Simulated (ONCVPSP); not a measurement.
# An ONCV potential for Cl, from input to tests

Task: generate the file, and judge it by its errors in other configurations, its logarithmic derivatives, its ghosts and its cutoff.

The numbers are computed with ONCVPSP 4.0.1 (PBE, scalar-relativistic, spin-unpolarised reference atom).

## (1) Settings

The settings as typed:

- element: chlorine (Cl, Z = 17)
- type: optimised norm-conserving Vanderbilt (ONCV)
- frozen core: [Ne]
- valence charge: 7
- reference configuration: 3s1.75 3p5.25
- partial waves: 3s: rc 1.25 bohr, ncon 3, nbas 6, qcut 6.2 1/bohr, 2 projectors, debl 0.5 Ha; 3p: rc 1.00 bohr, ncon 5, nbas 10, qcut 6.9 1/bohr, 2 projectors, debl 1.2 Ha; d scattering state at 0.06 Ha: rc 1.25 bohr, ncon 5, nbas 9, qcut 8.8 1/bohr, 1 projector
- local potential: polynomial inside 0.85 bohr (lpopt 4, dvloc0 2 Ha)
- core correction: not asked for

## (2) The generation run

Input file Cl.dat:

```
# ATOM AND REFERENCE CONFIGURATION
# atsym  z   nc   nv     iexc    psfile
  Cl 17.00    3    2        4      upf
#
#   n    l    f
    1    0    2.00
    2    0    2.00
    2    1    6.00
    3    0    1.75
    3    1    5.25
#
# PSEUDOPOTENTIAL AND OPTIMIZATION
# lmax
    2
#
#   l,   rc,      ep,       ncon, nbas, qcut
    0    1.25    0.00    3    6    6.20
    1    1.00    0.00    5   10    6.90
    2    1.25    0.06    5    9    8.80
#
# LOCAL POTENTIAL
# lloc, lpopt,  rc(5),   dvloc0
    4    4    0.85    2.00
#
# VANDERBILT-KLEINMAN-BYLANDER PROJECTORs
# l, nproj, debl
    0    2    0.50
    1    2    1.20
    2    1    1.50
#
# MODEL CORE CHARGE
# icmod, fcfact, rcfact
    0    0.00    0.00
#
# LOG DERIVATIVE ANALYSIS
# epsh1, epsh2, depsh
   -2.00    5.00    0.02
#
# OUTPUT GRID
# rlmax, drl
    6.00    0.01
#
# TEST CONFIGURATIONS
# ncnf
    4
# nvcnf
#   n    l    f
    2
    3    0    2.00
    3    1    5.00
#
    2
    3    0    2.00
    3    1    4.00
#
    2
    3    0    2.00
    3    1    3.00
#
    2
    3    0    2.00
    3    1    2.00
#
```

Launch:

```bash
$ oncvpsp.x < Cl.dat > Cl.out
```

What the program wrote to Cl.out (without the consistency checks and plot data):

```text
ONCVPSP  (Optimized Norm-Conservinng Vanderbilt PSeudopotential)
scalar-relativistic version 4.0.1

#   n    l    f        energy (Ha)
    1    0    2.00    -1.0112163E+02
    2    0    2.00    -9.2992179E+00
    2    1    6.00    -7.0548726E+00
    3    0    1.75    -7.6659148E-01
    3    1    5.25    -3.2097863E-01

Reference configufation results
  iterations    23
  all-electron total energy (Ha)   -4.61322034D+02

Begin loop to  construct optimized pseudo wave functions
and semi-local pseudopoentials for all angular momenta

WARNING wellstate: negative energy specified for n= 4 l=  0
WARNING scattering state with energy  0.25000000
WARNING will be used for the first projector

   Wellstate for l =  0  n =  4
     eigenvalue =   0.2500
     asymptotic potential =   0.7500
     half-point radius =  5.0248

Calculating optimized projector #   1

 for l=   0

    Fraction of norm inside rc  0.344170
    Optimizing pswf for qcut=   6.22 a_B^-1,  ecut=  19.32 Ha
    Residual kinetic energy error=  1.41D-04 Ha

    Energy error per electron        Cutoff
         Ha          eV             Ha
         0.01000     0.27211       11.83
         0.00100     0.02721       16.09
         0.00010     0.00272       20.61
         0.00001     0.00027       51.75

Calculating optimized projector #   2

 for l=   0

    Fraction of norm inside rc  0.067163
    Optimizing pswf for qcut=   6.22 a_B^-1,  ecut=  19.32 Ha
    Residual kinetic energy error=  7.52D-05 Ha

    Energy error per electron        Cutoff
         Ha          eV             Ha
         0.01000     0.27211        9.22
         0.00100     0.02721       14.11
         0.00010     0.00272       18.78
         0.00001     0.00027       79.61

   Wellstate for l =  1  n =  4
     eigenvalue =   0.8790
     asymptotic potential =   1.3790
     half-point radius =  3.4702

Calculating optimized projector #   1

 for l=   1

    Fraction of norm inside rc  0.111530
    Optimizing pswf for qcut=   6.88 a_B^-1,  ecut=  23.67 Ha
    Residual kinetic energy error=  1.78D-02 Ha

    Energy error per electron        Cutoff
         Ha          eV             Ha
         0.01000     0.27211       56.90
         0.00100     0.02721      301.97
         0.00010     0.00272      345.18
         0.00001     0.00027      377.79

Calculating optimized projector #   2

 for l=   1

    Fraction of norm inside rc  0.063661
    Optimizing pswf for qcut=   6.88 a_B^-1,  ecut=  23.67 Ha
    Residual kinetic energy error=  8.24D-03 Ha

    Energy error per electron        Cutoff
         Ha          eV             Ha
         0.01000     0.27211        9.92
         0.00100     0.02721      355.25
         0.00010     0.00272      422.44
         0.00001     0.00027      458.10

   Wellstate for l =  2  n =  3
     eigenvalue =   0.0600
     asymptotic potential =   0.5600
     half-point radius = 30.4210

Calculating optimized projector #   1

 for l=   2

    Fraction of norm inside rc  0.001493
    Optimizing pswf for qcut=   8.79 a_B^-1,  ecut=  38.62 Ha
    Residual kinetic energy error=  2.62D-06 Ha

    Energy error per electron        Cutoff
         Ha          eV             Ha
         0.01000     0.27211        0.85
         0.00100     0.02721        8.96
         0.00010     0.00272       21.57
         0.00001     0.00027       32.67

Construct Vanderbilt / Kleinmman-Bylander projectors

B matrix Hermiticity error, ll=   0
   1   2    4.9398E-05

  Orthonormal projector coefficients  9.4017E+00  1.1894E+00

B matrix Hermiticity error, ll=   1
   1   2    5.1929E-05

  Orthonormal projector coefficients -1.0279E+02  6.9344E+00

Pseudoatom total energy  -14.813188

Diagnostic tests using Vanderbilt-Kleinman-Bylander pseudopotentials
  1 or more projectors used as specified by nproj input data

   l    rcore       rmatch      e in        delta e   norm test  slope test

   0   1.2534953   1.2915542  -0.7665915  -0.0000030   1.0000331   1.0007204
   0   1.2534953   1.2915542   0.2500000   0.0001118   1.0001295   1.0001295

   1   1.0046099   1.0351120  -0.3209786   0.0000201   1.0000667   1.0000524
   1   1.0046099   1.0351120   0.8790214   0.0000678   1.0002101   1.0002101

   2   1.2534953   1.2915542   0.0600000   0.0000192   1.0000029   1.0000029

 Testing for bound ghosts
   n   l    E NL Schr. Eq   E Basis Diag.   E Cutoff

   1   0       -0.766595       -0.755223     79.43

       1                       -5.523393    492.35  WARNING - GHOST(-)
   2   1       -0.320959       -0.192923    492.35

 Testing for highly-localized positive-energy ghosts
       l    <radius>/rc     E Basis Diag.   E Cutoff

       0        0.946096        5.425899     79.43  WARNING - GHOST(+)

       1        0.480950      260.683618    492.35  WARNING - GHOST(+)

Test configuration 0

   n   l     f        eae           eps        diff
   1   0  2.0000 -101.12163234
   2   0  2.0000   -9.29921786
   2   1  6.0000   -7.05487259
   3   0  1.7500   -0.76659148   -0.76659451   -3.03D-06
   3   1  5.2500   -0.32097863   -0.32095858    2.01D-05

    Total energies and differences
      AE_ref= -4.61322034D+02  AE_tst= -4.61322034D+02  dif=  0.00D+00
      PS_ref= -1.48131877D+01  PS_tst= -1.48131877D+01  dif=  1.95D-14
      PSP excitation error= -1.95D-14

Test configuration 1

   n   l     f        eae           eps        diff
   1   0  2.0000 -101.10868280
   2   0  2.0000   -9.28644538
   2   1  6.0000   -7.04225176
   3   0  2.0000   -0.76041725   -0.76049022   -7.30D-05
   3   1  5.0000   -0.31586689   -0.31582861    3.83D-05

    Total energies and differences
      AE_ref= -4.61322034D+02  AE_tst= -4.61433302D+02  dif= -1.11D-01
      PS_ref= -1.48131877D+01  PS_tst= -1.49244753D+01  dif= -1.11D-01
      PSP excitation error=  1.95D-05

Test configuration 2

   n   l     f        eae           eps        diff
   1   0  2.0000 -101.58997250
   2   0  2.0000   -9.75782389
   2   1  6.0000   -7.51474620
   3   0  2.0000   -1.17943899   -1.17950684   -6.79D-05
   3   1  4.0000   -0.71388463   -0.71375198    1.33D-04

    Total energies and differences
      AE_ref= -4.61322034D+02  AE_tst= -4.60923400D+02  dif=  3.99D-01
      PS_ref= -1.48131877D+01  PS_tst= -1.44145995D+01  dif=  3.99D-01
      PSP excitation error=  4.66D-05

Test configuration 3

   n   l     f        eae           eps        diff
   1   0  2.0000 -102.16287788
   2   0  2.0000  -10.31132582
   2   1  6.0000   -8.07035097
   3   0  2.0000   -1.65066312   -1.65043273    2.30D-04
   3   1  3.0000   -1.16439521   -1.16384505    5.50D-04

    Total energies and differences
      AE_ref= -4.61322034D+02  AE_tst= -4.59988241D+02  dif=  1.33D+00
      PS_ref= -1.48131877D+01  PS_tst= -1.34796695D+01  dif=  1.33D+00
      PSP excitation error=  2.75D-04

Test configuration 4

   n   l     f        eae           eps        diff
   1   0  2.0000 -102.81896836
   2   0  2.0000  -10.93703232
   2   1  6.0000   -8.69929363
   3   0  2.0000   -2.16371979   -2.16251928    1.20D-03
   3   1  2.0000   -1.65791535   -1.65620304    1.71D-03

    Total energies and differences
      AE_ref= -4.61322034D+02  AE_tst= -4.58580469D+02  dif=  2.74D+00
      PS_ref= -1.48131877D+01  PS_tst= -1.20728431D+01  dif=  2.74D+00
      PSP excitation error=  1.22D-03
```

It took 3.3 s on 1 thread of Intel Xeon Platinum 8488C, shared host.

The projector energies used in the s channel were -0.767, 0.250 Ha; the program set a typed value aside.

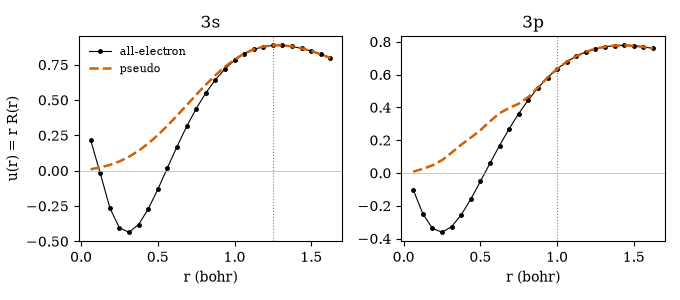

All-electron and pseudo partial waves (3s, 3p), with the matching radii dotted. The curves join 26 sampled radii.

## (3) The configuration tests of the same run

Excitation and ionisation energies from 3s1.75 3p5.25, with the error of the potential.

```tsv
valence configuration	charge	ΔE all-electron (eV)	error AE − PS (meV)
3s2 3p5	0	-3.028	+0.5
3s2 3p4	+1	10.847	+1.3
3s2 3p3	+2	36.294	+7.5
3s2 3p2	+3	74.602	+33
```

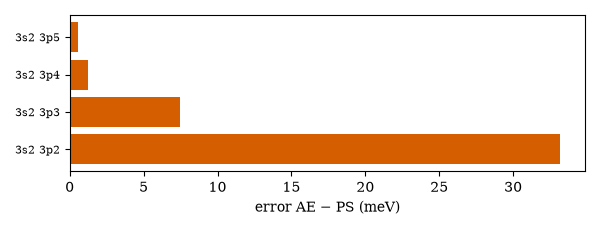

Error of the potential in each test configuration.

## (4) Logarithmic derivatives

Taken from the files of the generation run. The phase is arctan(r·R′/R) of the radial function R, unwrapped, with energies in Ha. A pole is an energy at which the radial function vanishes at the test radius. The pseudo phase is shifted by a multiple of π to meet the all-electron one at the reference energy. Levels narrower than the energy grid can be missing from the poles. The last column is the largest difference on the grid between −0.5 and +0.5 Ha.

```tsv
channel	radius (bohr)	reference (Ha)	poles AE	poles PS	window around the reference with phases within 0.05 rad (Ha)	largest difference near zero (rad)
s	1.27	-0.77	3.88	3.72	below 4.8	0.000
p	1.02	-0.32	none	none	the whole range	0.000
d	1.27	0.06	3.91	4.03	the whole range	0.000
```

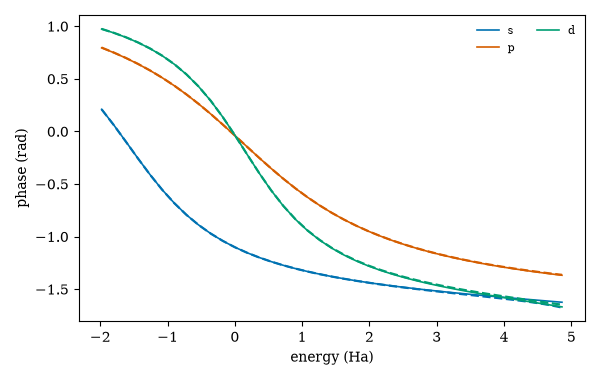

All-electron (solid) and pseudo (dashed) phases against energy.

## (5) Convergence and ghost test

From the same output: the cutoffs (Ha) at which the residual kinetic energy of the hardest occupied pseudo-wave falls to 1 and 0.1 mHa per electron are 302 Ha and 345 Ha.

The program's own ghost test: GHOST(-) flagged for p at -150.3 eV; GHOST(+) flagged for s at 147.6 eV, p at 7093.6 eV.

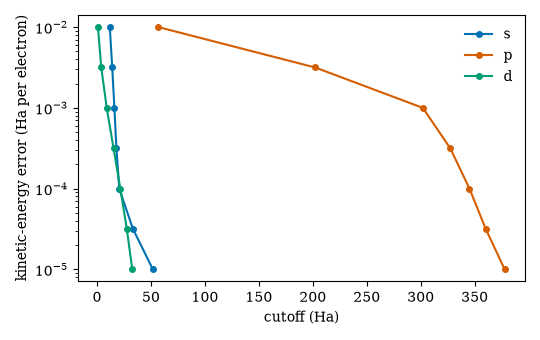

Convergence profile of the first projector's wave in each channel.

## (6) Outcome

```
                                                quantity                      value
  cutoffs for 1 and 0.1 mHa per electron, occupied waves          302 Ha and 345 Ha
                                            bound ghosts            p at -150.30 eV
                                          GHOST(+) flags  s at 148 eV, p at 7094 eV
                            largest test error (AE − PS)       +33 meV, for 3s2 3p2
largest phase difference near zero energy, channels read                  0.000 rad
                 projector energies reset by the program        s: -0.767, 0.250 Ha
```

It has a bound ghost (p), a state that the atom doesn't have, and that rules the file out. By total energies transferability is fair: the largest error is 33 meV on 74.6 eV, for 3s2 3p2. That test lies far up in energy; among those under 40 eV, nearer to bonding, the largest error is 7.5 meV. It counts as very hard, with 302 Ha needed at the looser tolerance. At the looser tolerance the 3p wave is the slowest; 3s needs 16 Ha. Near zero energy the phases of the channels with partial waves agree within 0.001 rad. The program also flags highly localised states, GHOST(+) (s, p). All of this concerns the isolated atom, not yet a solid.
